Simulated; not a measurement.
# Thickness series of a TiC/SiC/Au junction, part 4 of 7

How fast does the current through TiC/SiC/Au fall with each added layer? The lower electrode is TiC rock salt(111), the upper one Au fcc(111); the barrier is SiC wurtzite(0001) (whole bilayers). In the first transport cell, after relaxation, the nearest pair of electrode and barrier is C–C at 2.88 Å, at a slant, too long for a bond, at the lower face and Au–Si at 2.85 Å, at a slant, at the upper one. A gap without bonds adds to the barrier. All share a net of side 3.062 Å, which strains the lower electrode by +0.0 %, the upper one by +4.1 % and the barrier by -0.9 %, against typed lattice constants near PBE's. The first steps treat the bulk electrodes alone.

PBE DFT, plane waves, PAW files (the session's first sound run).

So far. Step 4 (Relaxing the interfaces): The largest force component on a free atom ends at 0.036 eV/Å. At one or more of this run's solves the program warned of density in the dipole ramp over its bound, where dipole, forces and levels can be off.

### 5. The open system: T(E)

This step: PBE DFT, plane waves, PAW files; ballistic transmission by layer matching between semi-infinite leads.

System of this step: TiC/SiC/Au. The cell holds 31 atoms: 12 C, 7 Ti, 4 Si and 8 Au. Its edges and angles: a = 3.062 Å, b = 3.062 Å, c = 59.720 Å, α = 90.0°, β = 90.0°, γ = 120.0°. Regions: left electrode, 15 atoms (8 C and 7 Ti); barrier, 8 atoms (4 C and 4 Si); right electrode, 8 atoms (8 Au). Vacuum lies along c.

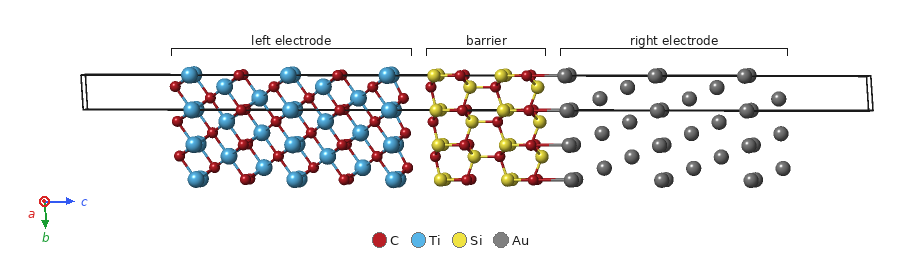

The cell of this step (carbon red, titanium blue, silicon yellow, gold grey). 1×3×1 cells are drawn. Some periodic images of atoms are drawn too.

The relaxed core is set between ideal electrode layers (this cell holds 8 atomic planes between the electrodes; where that differs from the relaxed slab, whole periods were copied in or cut out without a new relaxation), which the solver continues as semi-infinite leads. A wide energy window on a coarse mesh (12×12) shows where the Fermi level lies against the barrier's bands; the projected density of states shows how far the metals' states reach in.

input.yaml

```yaml
crystal:
  lattice:
    - [3.062, 0.0, 0.0]
    - [-1.531, 2.6517697864, 0.0]
    - [0.0, 0.0, 59.7202344489]
  atoms:
    - { symbol: C, position: [0.66666667, 0.33333333, 0.1172132036] }
    - { symbol: Ti, position: [0.0, 0.0, 0.1381667314] }
    - { symbol: C, position: [0.33333333, 0.66666667, 0.1591202592] }
    - { symbol: Ti, position: [0.66666667, 0.33333333, 0.1800737869] }
    - { symbol: C, position: [0.0, 0.0, 0.2010273147] }
    - { symbol: Ti, position: [0.33333333, 0.66666667, 0.2219808425] }
    - { symbol: C, position: [0.66666667, 0.33333333, 0.2429343703] }
    - { symbol: Ti, position: [0.0, 0.0, 0.2638878981] }
    - { symbol: C, position: [0.33333333, 0.66666667, 0.2848414258] }
    - { symbol: Ti, position: [0.66666667, 0.33333333, 0.3057949536] }
    - { symbol: C, position: [0.0, 0.0, 0.3267484814] }
    - { symbol: Ti, position: [0.33333333, 0.66666667, 0.3477020092] }
    - { symbol: C, position: [0.66666667, 0.33333333, 0.3686555369] }
    - { symbol: Ti, position: [0.0, 0.0, 0.3896090647] }
    - { symbol: C, position: [0.33333333, 0.66666667, 0.40479792] }
    - { symbol: C, position: [0.66666667, 0.33333333, 0.4427708528] }
    - { symbol: Si, position: [0.0, 0.0, 0.4494263871] }
    - { symbol: C, position: [0.0, 0.0, 0.4826577068] }
    - { symbol: Si, position: [0.66666667, 0.33333333, 0.4924197348] }
    - { symbol: C, position: [0.66666667, 0.33333333, 0.5248898155] }
    - { symbol: Si, position: [0.0, 0.0, 0.5350061033] }
    - { symbol: C, position: [0.0, 0.0, 0.5674307367] }
    - { symbol: Si, position: [0.66666667, 0.33333333, 0.5785599856] }
    - { symbol: Au, position: [0.0, 0.0, 0.6159501244] }
    - { symbol: Au, position: [0.33333333, 0.66666667, 0.6551410971] }
    - { symbol: Au, position: [0.66666667, 0.33333333, 0.693082047] }
    - { symbol: Au, position: [0.0, 0.0, 0.7310229969] }
    - { symbol: Au, position: [0.33333333, 0.66666667, 0.7689639468] }
    - { symbol: Au, position: [0.66666667, 0.33333333, 0.8069048966] }
    - { symbol: Au, position: [0.0, 0.0, 0.8448458465] }
    - { symbol: Au, position: [0.33333333, 0.66666667, 0.8827867964] }
kpoints:
  mp_grid: { grid: [12, 12, 1] }
scf:
  occupations: { method: fermi_dirac, width: 0.1 }
  max_iter: 150
hamiltonian:
  xc: pbe
output:
  transmission:
    kmesh: [12, 12]
    e_range: [-2.5, 2.5]
    de: 0.1
    leads: [[6, 8], [27, 28]]
  dos: { projected: true, e_range: [-6, 5], de: 0.05 }
  write_potential: true
  write_density: true
  volumetric_format: npy
  elf: true
```

Launch:

```sh
$ dft run input.yaml --threads 4 --pin off --max-ram 12288MiB --backend cpu --events-out ev --progress --plain --runs-dir out
```

Numbers of over 12 decimals in the logs are rounded to 6 here.

Log:

```text
[...]
Crystal: 31 atoms, lattice volume = 484.912 Å³
Basis set: ecut = 420 eV, 9439 PW (Γ)
Bands: 181, of which v1, the nominal top of the filled ones, is band 150 counted from 1 (149 counted from 0)
Symmetry: 6 space group operations
[...]
k-points: 19 of 144 (time reversal used)
[...]
SCF iter   1: F=—  HF=-128250.537854 eV  |F-HF|=—  |Δ(HF+E_count)|=         —  Δρ=2.50e-2  dr2=5.90e2  ethr=1.77e-3  ⟨swp⟩=7.9  Hψ=15059  notcnv=0  defer=26
[...]
SCF iter  11: F=-128248.640260 eV  HF=-128248.640260 eV  |F-HF|=2.47e-8  |Δ(HF+E_count)|=   2.51e-8  Δρ=1.84e-6  dr2=3.26e-8  ethr=3.33e-11  ⟨swp⟩=14.4  Hψ=13274  notcnv=0
SCF 1 converged in 11 iterations: F = -128248.640260 eV  dr2 = 3.26e-8
[...]
transmission: 105 of 1045 steps passed
transmission: 209 of 1045 steps passed
[...]
transmission: 1045 of 1045 steps passed
WARN: The output density's exchange-correlation potential varies sharply where the density is thin. Do not read a vacuum level from v_tot or v_xc, or from such a field of the output density. On a cell that repeats whose density bears no net charge and no dipole along the vacuum's axis use v_es (v_loc + v_h of the components); under efield.dipole_correction with no amplitude use v_es + v_field, which holds any externa [...]
SCF converged after 11 iterations
Free energy (F): -128248.640260 eV
[...]
Internal energy: -128248.296993 eV  (E = F + TS)
E sigma→0 (E₀):  -128248.468627 eV
Entropy (-TS):   -0.343268 eV (-11.073 meV/atom)
Fermi energy:    10.544289 eV
[...]
--- Band table (eV; the first three rows and the last of 19) ---
  k-point 0: bands = [... 146 lower, 10.0251, 10.2508, 10.2508, 10.5242, 11.0059, 11.0312, 11.0312, 11.1633, ... 27 higher]
  k-point 1: bands = [... 146 lower, 9.8581, 10.1756, 10.3146, 10.4373, 10.5545, 10.8990, 10.9327, 11.0780, ... 27 higher]
  k-point 2: bands = [... 146 lower, 9.5564, 9.9131, 9.9330, 10.2823, 10.5037, 10.5323, 10.8009, 10.8805, ... 27 higher]
  k-point 18: bands = [... 146 lower, 10.4771, 10.6118, 11.0796, 11.9847, 11.9985, 12.4335, 12.4549, 12.4817, ... 27 higher]
--- Transmission ---
  basis      : 73 plane waves across, 55 finite elements along
  points     : 19, standing for a mesh of 12 x 12
  energies   : 51 from -2.500000 to 2.500000 eV about the Fermi level, 0.100000 eV apart; the leads are filled to 0.000000 eV, and channels, transmission and decay are at 0.000000 eV
  crystal 0  : Ti1C1, at the sites [6, 8], period 2.5027 Å, over 17.52 Å; its Hamiltonian steps by up to 22.8 meV
    offset         : up to 0.0000 Å between an atom of the period and one for which it stands
    channels       : 3.333333e-1 a spin
    conductance    : none, the energies end too early or step too widely for 300 K: set another output.transmission.e_range or a lower de, or, where they end at an eighth of basis.ecutwfc, a higher one
    slowest decay  : 0.0632 /Å at (0.3333, 0.0833)
  crystal 1  : Au1, at the sites [27, 28], period 2.2658 Å, over 15.86 Å; its Hamiltonian steps by up to 43.1 meV: too much for a lead, lay more layers or, if its atoms are ordered, name the step of that order
[...]
channels       : 8.611111e-1 a spin
[...]
slowest decay  : 0.2857 /Å at (0.3333, 0.2500)
  junction   : crystal 0 to crystal 1, 15.66 to 44.09 Å
    transmission   : 3.928718e-2 a spin
[...]
```

The job ended after 2.7 min (4 threads of Arm Neoverse V1, shared host; peak memory 3.1 GiB; 11 min of CPU time).

Numbers from this step:

| Quantity | Value |
| --- | --- |
| free energy | -128248.6403 eV |
| Fermi energy | 10.54 eV |
| level to which the leads are filled | 0 eV from the Fermi level |
| transmission at the Fermi level (a spin, zone mean) | 0.03929 |
| channels of the lower lead | 0.3333 |
| channels of the upper lead | 0.8611 |
| potential step in the lower lead | 22.8 meV |
| potential step in the upper lead | 43.1 meV |

One spin. Transmission, zone mean against energy, zero at the Fermi level:

| energy (eV) | transmission, zone mean |
| --- | --- |
| -2.50 | 0.425 |
| -2.30 | 0.470 |
| -2.20 | 0.445 |
| -1.90 | 0.212 |
| -1.60 | 0.175 |
| -1.30 | 0.106 |
| -1.00 | 0.0853 |
| -0.70 | 0.0567 |
| -0.40 | 0.0299 |
| -0.10 | 0.0190 |
| 0.00 | 0.0393 |
| 0.10 | 0.0387 |
| 0.40 | 0.0351 |
| 0.70 | 0.0450 |
| 1.00 | 0.00786 |
| 1.30 | 0.0133 |
| 1.60 | 0.0103 |
| 1.90 | 0.00405 |
| 2.20 | 0.00377 |
| 2.50 | 0.00767 |

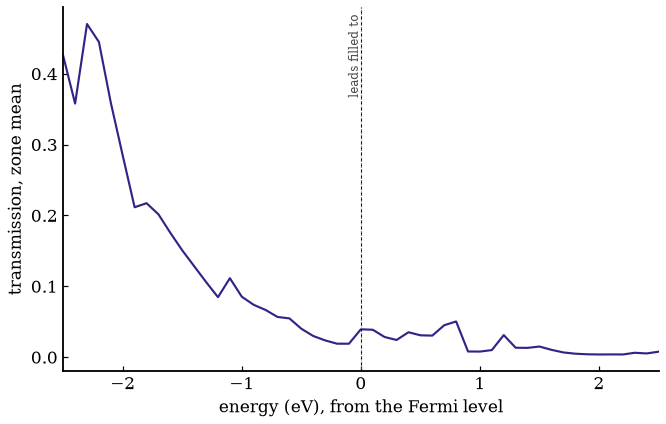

Transmission, zone mean, plotted against energy.

One spin. Table of open channels, zone mean by energy, zero at the Fermi level:

| energy (eV) | lower lead | upper lead |
| --- | --- | --- |
| -2.50 | 1.94 | 1.83 |
| -2.20 | 1.98 | 2.15 |
| -1.90 | 1.60 | 2 |
| -1.60 | 1.46 | 0.778 |
| -1.30 | 1.17 | 0.632 |
| -1.00 | 0.875 | 0.632 |
| -0.70 | 0.75 | 0.861 |
| -0.40 | 0.458 | 0.861 |
| -0.10 | 0.292 | 0.861 |
| 0.00 | 0.333 | 0.861 |
| 0.10 | 0.458 | 0.861 |
| 0.40 | 0.542 | 0.938 |
| 0.70 | 0.646 | 1.02 |
| 1.00 | 0.965 | 0.938 |
| 1.30 | 1.01 | 0.917 |
| 1.60 | 1.26 | 0.917 |
| 1.90 | 1.31 | 1 |
| 2.20 | 1.47 | 1 |
| 2.50 | 1.76 | 1.06 |

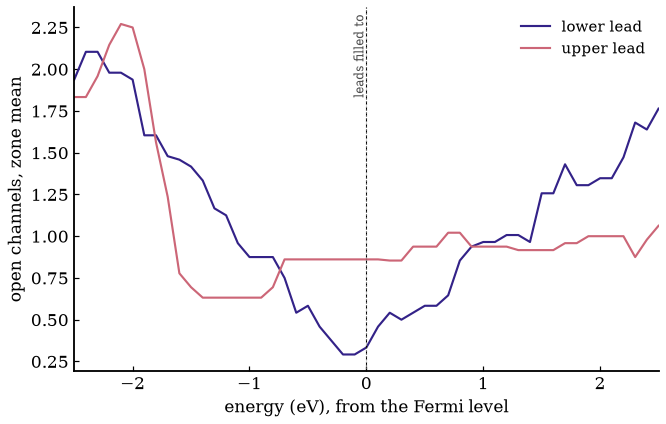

Open channels, zone mean, plotted against energy.

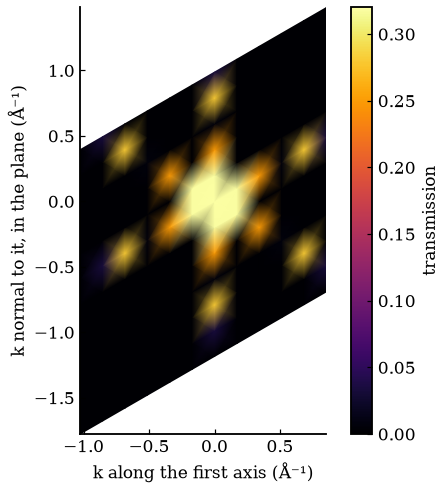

Transmission over k1 and k2. At 0.0000 eV from the Fermi level.

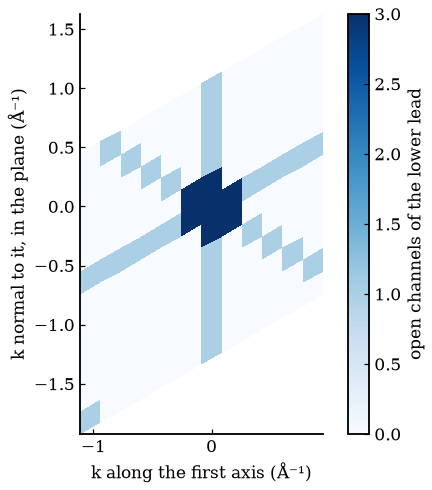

Open channels of the lower lead over k1 and k2. At 0.0000 eV from the Fermi level.

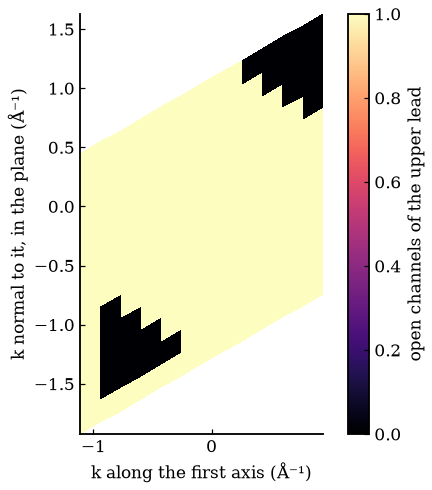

Open channels of the upper lead over k1 and k2. At 0.0000 eV from the Fermi level.

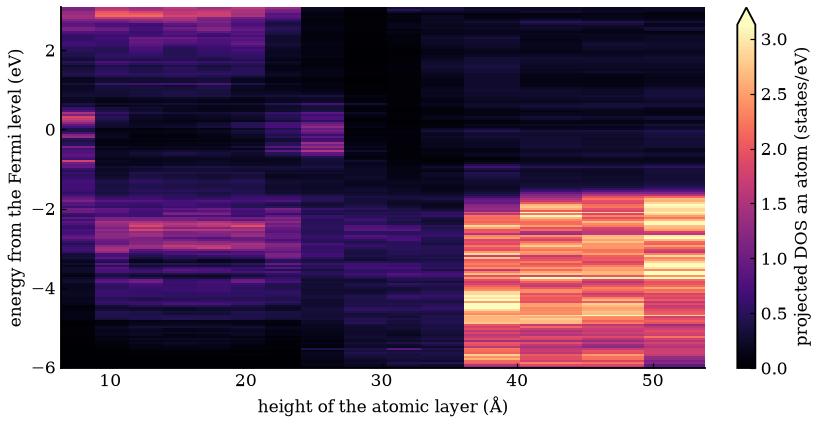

Projected DOS an atom over height of the atomic layer and energy from the Fermi level. Layers: C Ti C Ti C Ti C Ti C Ti C Ti C Ti C SiC C Si C Si C Si Au Au Au Au Au Au Au Au; projections on atoms miss part of the total, and the computed bands can run out at the top of the range; a column is the mean of 2 neighbouring layers, the last of those left over.

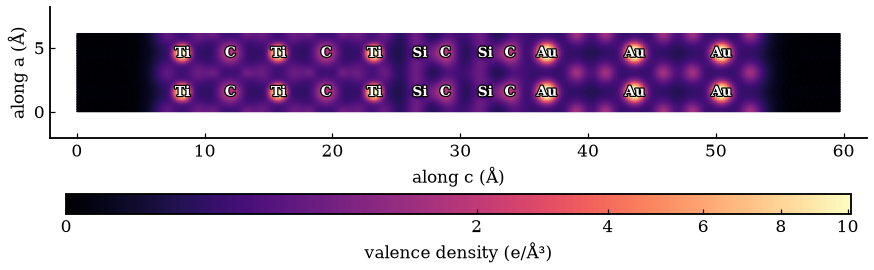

Valence density in the ca plane at fractional y = 1.000, with atoms of Ti and C and Si and Au within 0.2 Å of it. It is the smooth field of the valence electrons, not physical close to the nuclei. The map starts off the cell's origin, so that atoms lie inside it. The colour scale is stretched toward low values.

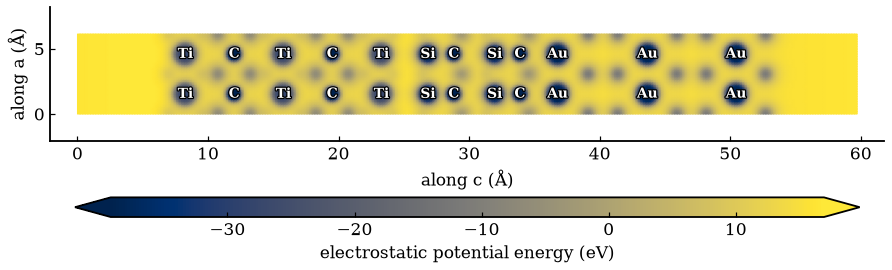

Electrostatic potential energy in the ca plane at fractional y = 1.000, with atoms of Ti and C and Si and Au within 0.2 Å of it. With pseudopotentials it is smooth inside the atoms' cores, unlike the true potential. The map starts off the cell's origin, so that atoms lie inside it.

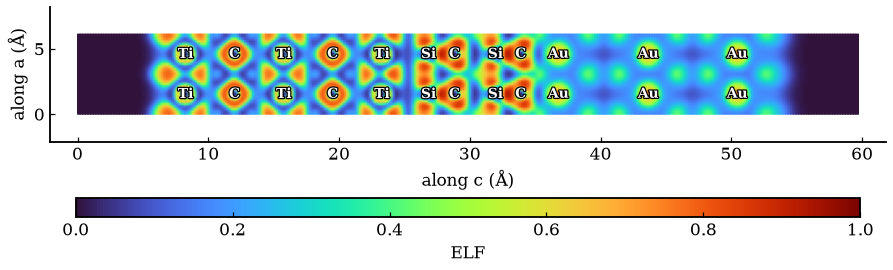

ELF in the ca plane at fractional y = 1.000, with atoms of Ti and C and Si and Au within 0.2 Å of it. It is the smooth field of the valence electrons, not physical close to the nuclei. The map starts off the cell's origin, so that atoms lie inside it.

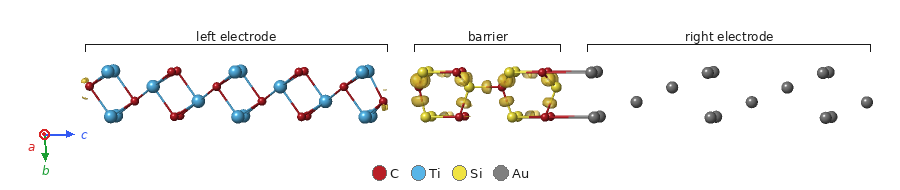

Surface of ELF = 0.85.

At the Fermi level the transmission is 0.039, as a zone mean for one spin on this coarse mesh. At the Fermi level the layers of this cell's barrier hold from 0.030 to 0.33 states an eV and atom. In the worse lead the potential repeats within 43 meV, which the program flags as too much for a lead, so G carries that doubt.

(Part 4 of 7 ends here.)

[Logs are printed without paths, hosts, clocks, repeated set-up lines and the standing remarks that a program may print on its own settings, such as how far it seeks lower states.]

[Hosts, paths, dates, database ids (printed as entryN), source tags and the programs' standing remarks are cut or masked in the printed files.]
